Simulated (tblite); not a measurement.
## Nudged elastic band of C4H13GeN

- system: C4H13GeN (GeH3(NEt2))
- method: GFN2-xTB climbing-image nudged elastic band, gas phase (tblite 0.8.0)

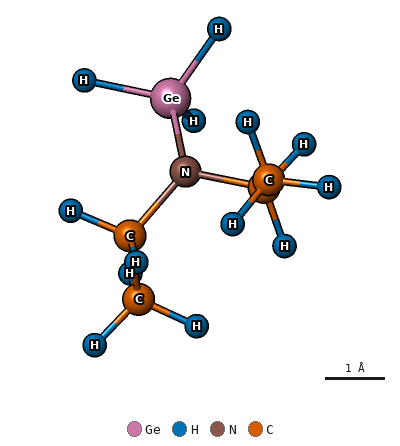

Figure 1. The structure (ball-and-stick view, seen at a tilt). Sticks mark near contacts. Bond lengths as drawn: C–C 1.53 Å, C–H 1.09 to 1.10 Å, C–N 1.45 Å, Ge–H 1.50 to 1.52 Å and Ge–N 1.81 Å.

## Input
```
{"job": {"xc": "GFN2-xTB", "basis": "xTB", "kind": "neb"}, "charge": 0, "multiplicity": 1}
Ge     1.149725     1.624333     0.863157
H      1.936036     1.096381     2.045625
H      2.119157     2.140442    -0.151915
H      0.236055     2.694486     1.370082
N      0.092586     0.446169    -0.018981
C     -1.166392     0.019979     0.563363
C     -2.340031     0.238919    -0.390065
C      0.691954    -0.484218    -0.952449
C      1.432976    -1.644065    -0.287641
H     -1.338058     0.613437     1.466678
H     -1.131259    -1.034521     0.864414
H     -2.370141     1.280576    -0.700109
H     -2.245676    -0.381682    -1.277462
H     -3.274353    -0.010406     0.106952
H     -0.084337    -0.877873    -1.614929
H      1.402625     0.079353    -1.566561
H      2.228195    -1.254968     0.347618
H      0.757247    -2.234566     0.327112
H      1.870614    -2.293175    -1.042182
```

The first line tells a small driver script what to run in tblite; the rest is the geometry in Å.

Command:
```bash
OMP_NUM_THREADS=1 python <driver script> task.json out
```

## What the program printed
```
image   E - E0 / eV
  0       0.0000
  1       0.0186
  2       0.0321
  3       0.0416
  4       0.0198
  5       0.0114
  6       0.0001
```

## Summary

- outcome: converged
- forward barrier: 0.042 eV
- hardware: 1 CPU thread, shared host
- wall time: 0.78 s
- peak memory: 0.19 GiB

Hardware used: one thread of Arm Neoverse V1. The machine was shared with other jobs.
